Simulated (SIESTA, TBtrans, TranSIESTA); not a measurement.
**Transport through 7 atomic layers of ZnSe(001), Se-terminated, between Al(100) leads (relaxed at zero bias, lead layers held)**

Which level of theory is enough for the transmission of 7 atomic layers of ZnSe(001), Se-terminated, between Al(100) leads (relaxed at zero bias, lead layers held)? The current runs along the third cell vector; the first and last atoms are layers of the leads.

Main program and level: SIESTA 5.4.2, TranSIESTA 5.4.2 and TBtrans 5.4.2; PBE, numerical atomic orbitals (DZP), PseudoDojo norm-conserving files converted to PSML; other levels are named step by step, in the first sound run; inputs show where later runs differ.

### 1. Starting point

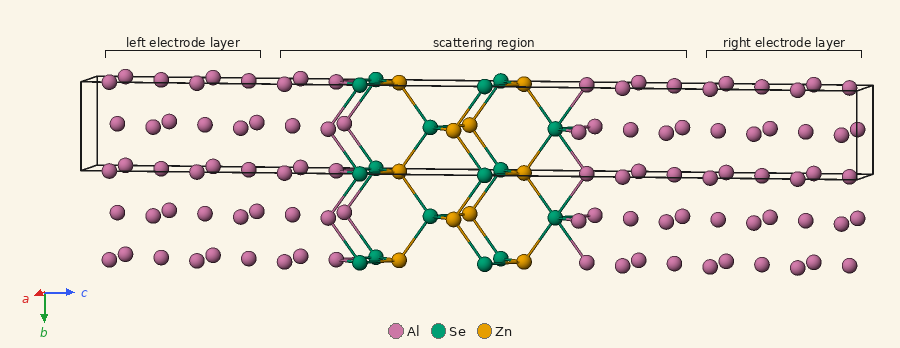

The starting structure, seen from the side, with the c axis across the page (aluminium pink, selenium teal, zinc orange). 1×2×1 cells are drawn. Some periodic images of atoms are drawn too.

The cell holds 33 atoms: 26 Al, 4 Se and 3 Zn. Its edges and angles: a = 4.040 Å, b = 4.040 Å, c = 35.798 Å, α = 90.0°, β = 90.0°, γ = 90.0°. Regions: left electrode layer, 8 atoms (8 Al); scattering region, 17 atoms (10 Al, 4 Se and 3 Zn); right electrode layer, 8 atoms (8 Al). The structure's axis is c.

### 2. Relaxing the channel

The cell was put together by a script, and a conductance hangs on how the channel binds, so the channel relaxes first, in a cell of fixed length. The input lists the atoms that are held; the electrode layers are among them, since they must match the electrode run.

Contents of RELAX.fdf:

```
SystemLabel RELAX
NumberOfAtoms 33
NumberOfSpecies 3
%block ChemicalSpeciesLabel
  1 13 Al
  2 34 Se
  3 30 Zn
%endblock ChemicalSpeciesLabel
LatticeConstant 1.0 Ang
%block LatticeVectors
  4.040000 0.000000 0.000000
  0.000000 4.040000 0.000000
  0.000000 0.000000 35.797717
%endblock LatticeVectors
AtomicCoordinatesFormat Ang
%block AtomicCoordinatesAndAtomicSpecies
  0.000000 0.000000 1.010000 1
  2.020000 2.020000 1.010000 1
  2.020000 0.000000 3.030000 1
  0.000000 2.020000 3.030000 1
  0.000000 0.000000 5.050000 1
  2.020000 2.020000 5.050000 1
  2.020000 0.000000 7.070000 1
  0.000000 2.020000 7.070000 1
  0.000000 0.000000 9.090000 1
  2.020000 2.020000 9.090000 1
  2.020000 0.000000 11.110000 1
  0.000000 2.020000 11.110000 1
  0.000000 0.000000 12.565919 2
  2.020000 0.000000 14.006899 3
  2.020000 2.020000 15.447879 2
  0.000000 2.020000 16.888859 3
  0.000000 0.000000 18.329838 2
  2.020000 0.000000 19.770818 3
  2.020000 2.020000 21.211798 2
  2.020000 0.000000 22.667717 1
  0.000000 2.020000 22.667717 1
  0.000000 0.000000 24.687717 1
  2.020000 2.020000 24.687717 1
  2.020000 0.000000 26.707717 1
  0.000000 2.020000 26.707717 1
  0.000000 0.000000 28.727717 1
  2.020000 2.020000 28.727717 1
  2.020000 0.000000 30.747717 1
  0.000000 2.020000 30.747717 1
  0.000000 0.000000 32.767717 1
  2.020000 2.020000 32.767717 1
  2.020000 0.000000 34.787717 1
  0.000000 2.020000 34.787717 1
%endblock AtomicCoordinatesAndAtomicSpecies
XC.Functional GGA
XC.Authors PBE
PAO.BasisSize DZP
PAO.EnergyShift 0.01 Ry
PAO.SplitNorm 0.15
Mesh.Cutoff 250 Ry
ElectronicTemperature 800 K
Spin non-polarized
MaxSCFIterations 70
SCF.MustConverge true
SCF.DM.Tolerance 0.001
SCF.H.Tolerance 0.01 eV
SCF.Mixer.Method Pulay
SCF.Mixer.Weight 0.05
SCF.Mixer.History 10
WriteMullikenPop 1
%block kgrid.MonkhorstPack
  4 0 0 0.0
  0 4 0 0.0
  0 0 1 0.0
%endblock kgrid.MonkhorstPack
Diag.ParallelOverK true
MD.TypeOfRun Broyden
MD.Steps 16
MD.MaxForceTol 0.08 eV/Ang
MD.MaxDispl 0.15 Ang
Geometry.Must.Converge false
WriteForces true
WriteMDXmol true
%block Geometry.Constraints
  atom [1 -- 8]
  atom [26 -- 33]
%endblock Geometry.Constraints
```

Command:

```bash
$ OMP_NUM_THREADS=1 mpirun -n 4 siesta RELAX.fdf > relax.out
```

The program printed:

```text
[set-up: chosen lines alone; mixer, timer, moment and ruler lines and repeats of a warning are left out throughout]
                           *  WELCOME TO SIESTA  *
reinit: Reading from file RELAX.fdf
reinit: System Label: RELAX
Semicore shell(s) with 10 electrons included in the valence for Se
Semicore shell(s) with  8 electrons included in the valence for Zn
%block PAO.Basis                 # Define Basis set
# WARNING: This information might be incomplete!
Al                    2                    # Species label, number of l-shells
 n=3   0   2                         # n, l, Nzeta
   6.130      4.449
   1.000      1.000
 n=3   1   2 P   1                   # n, l, Nzeta, Polarization, NzetaPol
   7.969      5.883
   1.000      1.000
Se                    4                    # Species label, number of l-shells
 n=4   0   2                         # n, l, Nzeta
   4.566      3.195
   1.000      1.000
 n=4   1   2                         # n, l, Nzeta
   5.831      4.139
   1.000      1.000
 n=3   2   1                         # n, l, Nzeta
   2.360
   1.000
 n=4   2   1                         # n, l, Nzeta
   5.831
   1.000
Zn                    5                    # Species label, number of l-shells
 n=3   0   1                         # n, l, Nzeta
   2.063
   1.000
 n=4   0   2                         # n, l, Nzeta
   5.524      3.917
   1.000      1.000
 n=3   1   1                         # n, l, Nzeta
   2.281
   1.000
 n=4   1   1                         # n, l, Nzeta
   5.524
   1.000
 n=3   2   2                         # n, l, Nzeta
   3.525      2.132
   1.000      1.000
%endblock PAO.Basis
siesta: System type = bulk
initatomlists: Number of atoms, orbitals, and projectors:     33   467   594
redata: Spin configuration                          = none
redata: Mesh Cutoff                                 =   250.0000 Ry
redata: Max. number of SCF Iter                     =       70
Total number of electrons:   202.000000
siesta: k-grid: Number of k-points = 11
  [ 1 -- 8 ]
  [ 26 -- 33 ]
                        Begin Broyden opt. move =      0
Attempting to read DM from file... Failed...
InitMesh: MESH = 40 x 40 x 360 = 576000
InitMesh: Mesh cutoff (required, used) =   250.000   270.931 Ry
[...]
iscf     Eharris(eV)        E_KS(eV)     FreeEng(eV)     dDmax    Ef(eV) dHmax(eV)
   scf:    1    18905.962664   -14994.323335   -14994.615731  1.948013 -1.842091**********
   scf:    2   292117.133555    53058.300710    53058.234463 44.276591-15.998390**********
   scf:    3   -46581.327311    -5774.359431    -5774.511681 41.464087 -3.589795**********
   scf:    4    34943.725764    13279.907850    13279.793039  1.984666 -4.421404**********
   scf:    5   -16396.151692   -30578.756529   -30578.945724  5.184901 -3.470973255.561046
   scf:    6    23299.991914   -10260.656593   -10260.904401  0.951075 -4.422675985.355502
   scf:    7    10102.035219     -740.321240     -740.919746  1.053355 -4.254230**********
   scf:    8   -29678.996877   -16692.543908   -16692.780699  1.019679 -4.356490781.525474
   scf:    9   -24506.760230   -31184.697828   -31184.880804  1.671052 -3.350267189.777201
   scf:   10   -29965.241532   -30623.983962   -30624.138261  0.508744 -3.301549255.231624
   scf:   11   -23296.199484   -27516.244224   -27516.463420  1.761645 -3.322807451.819839
   scf:   12   -31910.796951   -31882.208887   -31882.434217  3.344518 -3.520439  4.935064
[... 225 or more further cycles, with the geometry moves between them ...]
   scf:    3   -34459.170787   -31863.817017   -31864.010837 11.478407 -3.801136 32.311973
   scf:    4   -31893.163370   -31885.947795   -31886.127972  0.087641 -3.847357 10.947538
   scf:    5   -31888.475031   -31887.472109   -31887.654031  0.016690 -3.857445  6.890230
   scf:    6   -31888.677555   -31888.166708   -31888.347447  0.018342 -3.872358  3.863860
   scf:    7   -31888.430923   -31888.306842   -31888.487126  0.006939 -3.878115  3.049840
   scf:    8   -31888.619706   -31888.498782   -31888.677832  0.016814 -3.894127  1.395814
   scf:    9   -31888.562509   -31888.545091   -31888.723453  0.010747 -3.905870  0.372473
   scf:   10   -31888.547363   -31888.547339   -31888.725499  0.002672 -3.908987  0.109027
   scf:   11   -31888.536854   -31888.543689   -31888.722247  0.003042 -3.905599  0.409604
   scf:   12   -31888.548511   -31888.546687   -31888.725159  0.002030 -3.907787  0.202082
   scf:   13   -31888.547722   -31888.547564   -31888.725892  0.001627 -3.909521  0.022399
   scf:   14   -31888.547621   -31888.547598   -31888.725904  0.000093 -3.909457  0.005664
SCF Convergence by DM+H criterion
max |DM_out - DM_in|         :     0.0000932669
max |H_out - H_in|      (eV) :     0.0056638789
SCF cycle converged after 14 iterations
[...]
siesta: E_KS(eV) =           -31888.5476
[...]
Max    0.076356    constrained
[...]
outcoor: Relaxed atomic coordinates (Ang):
[...]
siesta: Final energy (eV):
siesta:  Band Struct. =   -5753.038981
siesta:       Kinetic =   16741.724541
siesta:       Hartree =   92117.493040
siesta:         Edftu =       0.000000
siesta:       Eso     =       0.000000
siesta:    Ext. field =       0.000000
siesta:         Exch. =   -4902.242658
siesta:         Corr. =    -344.430003
siesta:     Bulk bias =       0.000000
siesta:   Exch.-corr. =   -5246.672661
siesta:  Ion-electron = -202030.465112
siesta:       Ion-ion =   66529.372593
siesta:       Ekinion =       0.000000
siesta: D3 dispersion =       0.000000
siesta:         Total =  -31888.547598
siesta:         Fermi =      -3.909457
[...]
WARNING: BASIS_ENTHALPY and BASIS_HARRIS_ENTHALPY files are deprecated. They will be removed in future releases.
[...]
Job completed
Job completed
```

Elapsed: 22 min, on 4 MPI ranks of Arm Neoverse V1, shared host; peak memory 1.7 GiB.

Step by step:

| step | energy less that of the first step (eV) |
| --- | --- |
| 1 | 0.0000 |
| 2 | -0.7983 |
| 3 | -1.9435 |
| 4 | -1.7606 |
| 5 | -2.2222 |
| 6 | -2.3021 |
| 7 | -2.3228 |
| 8 | -2.3892 |
| 9 | -2.3919 |
| 10 | -2.4049 |
| 11 | -2.4095 |

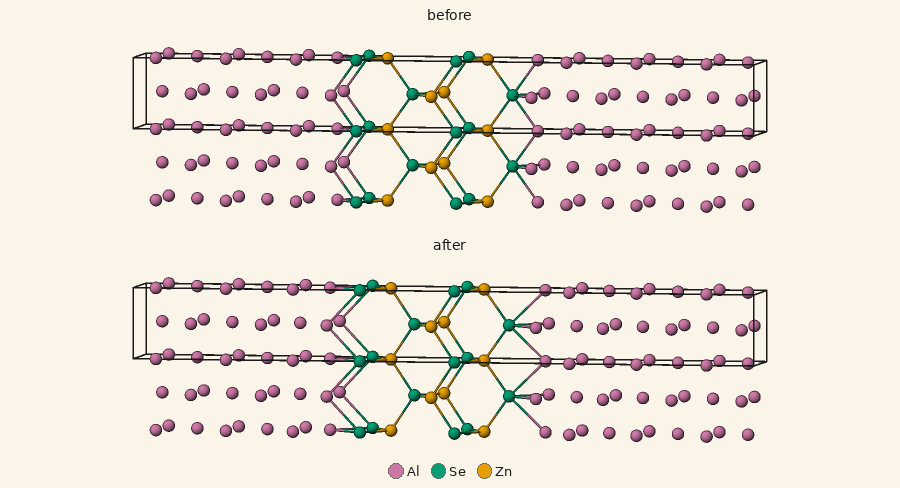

The structure before and after the relaxation, drawn at the same scale.

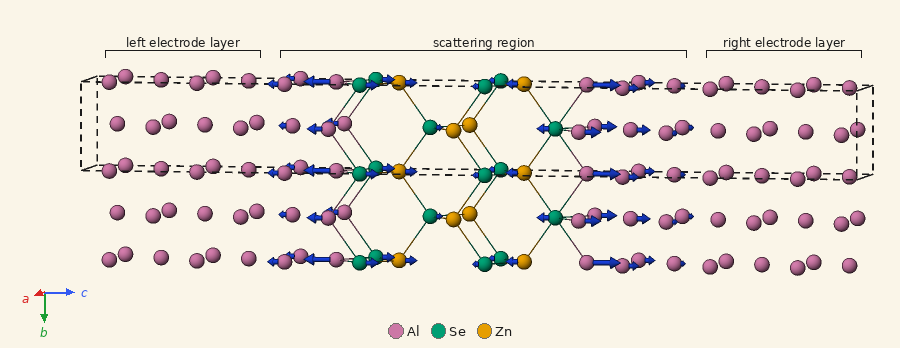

Displacements in the relaxation, exaggerated; the longest in the cell stands for 0.44 Å. 1×2×1 cells are drawn. Some periodic images of atoms are drawn too.

The atoms that moved most (Å):

| atom | dx | dy | dz | length |
| --- | --- | --- | --- | --- |
| Al20 | 0.000 | 0.000 | 0.439 | 0.439 |
| Al11 | 0.000 | 0.000 | -0.421 | 0.421 |
| Al21 | 0.000 | 0.000 | 0.258 | 0.258 |
| Al12 | 0.000 | 0.000 | -0.246 | 0.246 |
| Al23 | 0.000 | 0.000 | 0.221 | 0.221 |
| Se13 | 0.000 | 0.000 | 0.206 | 0.206 |
| Se19 | 0.000 | 0.000 | -0.200 | 0.200 |
| Zn18 | 0.000 | 0.000 | -0.196 | 0.196 |

Final coordinates:

```xyz
33
Lattice="4.0400 0.0000 0.0000 0.0000 4.0400 0.0000 0.0000 0.0000 35.7977" Properties=species:S:1:pos:R:3 pbc="T T T"
Al    0.0000    0.0000    1.0100
Al    2.0200    2.0200    1.0100
Al    2.0200    0.0000    3.0300
Al    0.0000    2.0200    3.0300
Al    0.0000    0.0000    5.0500
Al    2.0200    2.0200    5.0500
Al    2.0200    0.0000    7.0700
Al    0.0000    2.0200    7.0700
Al    0.0000    0.0000    8.9119
Al    2.0200    2.0200    8.9641
Al    2.0200    0.0000   10.6895
Al    0.0000    2.0200   10.8642
Se    0.0000    0.0000   12.7718
Zn    2.0200    0.0000   14.1998
Se    2.0200    2.0200   15.5472
Zn    0.0000    2.0200   16.8874
Se    0.0000    0.0000   18.2273
Zn    2.0200    0.0000   19.5752
Se    2.0200    2.0200   21.0119
Al    2.0200    0.0000   23.1071
Al    0.0000    2.0200   22.9255
Al    0.0000    0.0000   24.8536
Al    2.0200    2.0200   24.9090
Al    2.0200    0.0000   26.7884
Al    0.0000    2.0200   26.7929
Al    0.0000    0.0000   28.7277
Al    2.0200    2.0200   28.7277
Al    2.0200    0.0000   30.7477
Al    0.0000    2.0200   30.7477
Al    0.0000    0.0000   32.7677
Al    2.0200    2.0200   32.7677
Al    2.0200    0.0000   34.7877
Al    0.0000    2.0200   34.7877
```

This step gave:

- free energy: -31888.7259 eV
- Fermi energy: -3.909 eV
- orbitals: 467
- largest force component on a free atom: 0.07636 eV/Å
- geometry steps: 12

The path lists 11 of the run's 12 geometries; the energy of the last one is missing from the table. From the first geometry to the last the energy changes by -2.41 eV.

### 3. Bulk run of the lead

This step: PBE, numerical atomic orbitals (DZP), PseudoDojo norm-conserving files converted to PSML; periodic bulk run (SIESTA 5.4.2).

System of this step: principal layer of the lead. The structure is cubic, space group Fm-3m (No. 225). The conventional cell has a = 4.040 Å, b = 4.040 Å, c = 4.040 Å, α = 90.00°, β = 90.00°, γ = 90.00°. Al has 12 Al at 2.86 Å nearest.

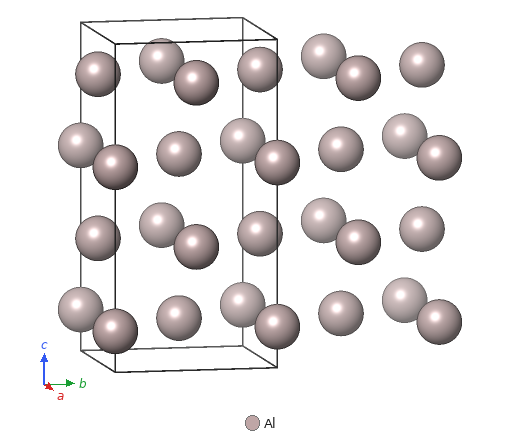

The cell of this step (aluminium light grey). 1×2×1 cells are drawn. Some periodic images of atoms are drawn too.

The half-infinite leads enter through self-energies, which come from the Hamiltonian of one bulk principal layer. This run also gives the lead's Fermi level, to which the junction is matched.

Contents of ELEC.fdf:

```
SystemLabel ELEC
NumberOfAtoms 8
NumberOfSpecies 3
%block ChemicalSpeciesLabel
  1 13 Al
  2 34 Se
  3 30 Zn
%endblock ChemicalSpeciesLabel
LatticeConstant 1.0 Ang
%block LatticeVectors
  4.040000 0.000000 0.000000
  0.000000 4.040000 0.000000
  0.000000 0.000000 8.080000
%endblock LatticeVectors
AtomicCoordinatesFormat Ang
%block AtomicCoordinatesAndAtomicSpecies
  0.000000 0.000000 1.010000 1
  2.020000 2.020000 1.010000 1
  2.020000 0.000000 3.030000 1
  0.000000 2.020000 3.030000 1
  0.000000 0.000000 5.050000 1
  2.020000 2.020000 5.050000 1
  2.020000 0.000000 7.070000 1
  0.000000 2.020000 7.070000 1
%endblock AtomicCoordinatesAndAtomicSpecies
XC.Functional GGA
XC.Authors PBE
PAO.BasisSize DZP
PAO.EnergyShift 0.01 Ry
PAO.SplitNorm 0.15
Mesh.Cutoff 300 Ry
ElectronicTemperature 300 K
Spin non-polarized
MaxSCFIterations 200
SCF.MustConverge true
SCF.DM.Tolerance 0.0001
SCF.H.Tolerance 0.001 eV
SCF.Mixer.Method Pulay
SCF.Mixer.Weight 0.05
SCF.Mixer.History 10
WriteMullikenPop 1
%block kgrid.MonkhorstPack
  6 0 0 0.0
  0 6 0 0.0
  0 0 12 0.0
%endblock kgrid.MonkhorstPack
Diag.ParallelOverK true
TS.HS.Save true
TS.DE.Save true
```

Command:

```bash
$ OMP_NUM_THREADS=1 mpirun -n 4 siesta ELEC.fdf > dzp.lead.out
```

The program printed:

```text
[set-up: chosen lines alone; mixer, timer, moment and ruler lines and repeats of a warning are left out throughout]
                           *  WELCOME TO SIESTA  *
reinit: Reading from file ELEC.fdf
reinit: System Label: ELEC
Semicore shell(s) with 10 electrons included in the valence for Se
Semicore shell(s) with  8 electrons included in the valence for Zn
%block PAO.Basis                 # Define Basis set
# WARNING: This information might be incomplete!
Al                    2                    # Species label, number of l-shells
 n=3   0   2                         # n, l, Nzeta
   6.130      4.449
   1.000      1.000
 n=3   1   2 P   1                   # n, l, Nzeta, Polarization, NzetaPol
   7.969      5.883
   1.000      1.000
Se                    4                    # Species label, number of l-shells
 n=4   0   2                         # n, l, Nzeta
   4.566      3.195
   1.000      1.000
 n=4   1   2                         # n, l, Nzeta
   5.831      4.139
   1.000      1.000
 n=3   2   1                         # n, l, Nzeta
   2.360
   1.000
 n=4   2   1                         # n, l, Nzeta
   5.831
   1.000
Zn                    5                    # Species label, number of l-shells
 n=3   0   1                         # n, l, Nzeta
   2.063
   1.000
 n=4   0   2                         # n, l, Nzeta
   5.524      3.917
   1.000      1.000
 n=3   1   1                         # n, l, Nzeta
   2.281
   1.000
 n=4   1   1                         # n, l, Nzeta
   5.524
   1.000
 n=3   2   2                         # n, l, Nzeta
   3.525      2.132
   1.000      1.000
%endblock PAO.Basis
siesta: System type = bulk
initatomlists: Number of atoms, orbitals, and projectors:      8   104   144
redata: Spin configuration                          = none
redata: Mesh Cutoff                                 =   300.0000 Ry
redata: Max. number of SCF Iter                     =      200
Total number of electrons:    24.000000
siesta: k-grid: Number of k-points = 240
Attempting to read DM from file... Failed...
InitMesh: MESH = 48 x 48 x 90 = 207360
InitMesh: Mesh cutoff (required, used) =   300.000   342.897 Ry
[...]
iscf     Eharris(eV)        E_KS(eV)     FreeEng(eV)     dDmax    Ef(eV) dHmax(eV)
   scf:    1     -481.147680     -503.928052     -503.934870  1.649120 -4.636061  0.067305
   scf:    2     -503.929862     -503.928957     -503.935761  0.001825 -4.638012  0.063759
   scf:    3     -503.944766     -503.937047     -503.943598  0.031356 -4.674405  0.000718
   scf:    4     -503.937047     -503.937047     -503.943599  0.000088 -4.674421  0.000393
SCF Convergence by DM+H criterion
max |DM_out - DM_in|         :     0.0000877508
max |H_out - H_in|      (eV) :     0.0003925654
SCF cycle converged after 4 iterations
[...]
siesta: E_KS(eV) =             -503.9370
[...]
Max    0.000103    constrained
[...]
siesta: Final energy (eV):
siesta:  Band Struct. =    -218.885839
siesta:       Kinetic =     184.733622
siesta:       Hartree =       0.758902
siesta:         Edftu =       0.000000
siesta:       Eso     =       0.000000
siesta:    Ext. field =       0.000000
siesta:         Exch. =    -201.165677
siesta:         Corr. =     -34.619738
siesta:     Bulk bias =       0.000000
siesta:   Exch.-corr. =    -235.785414
siesta:  Ion-electron =    -168.998655
siesta:       Ion-ion =    -284.645500
siesta:       Ekinion =       0.000000
siesta: D3 dispersion =       0.000000
siesta:         Total =    -503.937047
siesta:         Fermi =      -4.674421
[...]
WARNING: BASIS_ENTHALPY and BASIS_HARRIS_ENTHALPY files are deprecated. They will be removed in future releases.
[...]
Mulliken Atomic Populations:
Atom #   charge [q] valence [e]  Species
     1     0.000000    3.000000  Al
     2     0.000000    3.000000  Al
     3     0.000000    3.000000  Al
     4    -0.000000    3.000000  Al
     5     0.000000    3.000000  Al
     6    -0.000000    3.000000  Al
     7    -0.000000    3.000000  Al
     8    -0.000000    3.000000  Al
--------------------
 Total    -0.000000
[...]
Job completed
Job completed
```

Wall time 21 s (4 MPI ranks); peak memory 1 GiB.

This step gave:

```yaml
free_energy: -503.9436 eV
fermi_energy: -4.674 eV
orbitals: 104
largest_coupling_past_the_next_principal_layer: 0 eV
```

SIESTA lists orbital radii in bohr. The longest on the lead's atoms, 7.97 bohr, is 4.22 Å, so two such orbitals overlap up to 8.43 Å; the nearest atoms of layers two apart are 10.30 Å apart. The projectors of the pseudopotentials let the Hamiltonian reach a little farther than the overlap.

A principal layer may touch only the next one. The stored Hamiltonian has no element past the next layer.

(Continued in part 2 of 3.)

[Logs are printed without paths, hosts, clocks, repeated set-up lines and the standing remarks that a program may print on its own settings, such as how far it seeks lower states.]

[Hosts, paths, dates, database ids (printed as entryN), source tags and the programs' standing remarks are cut or masked in the printed files.]

[The hand estimate by Mott's formula is printed only where it lies within 25 % of the full integral.]
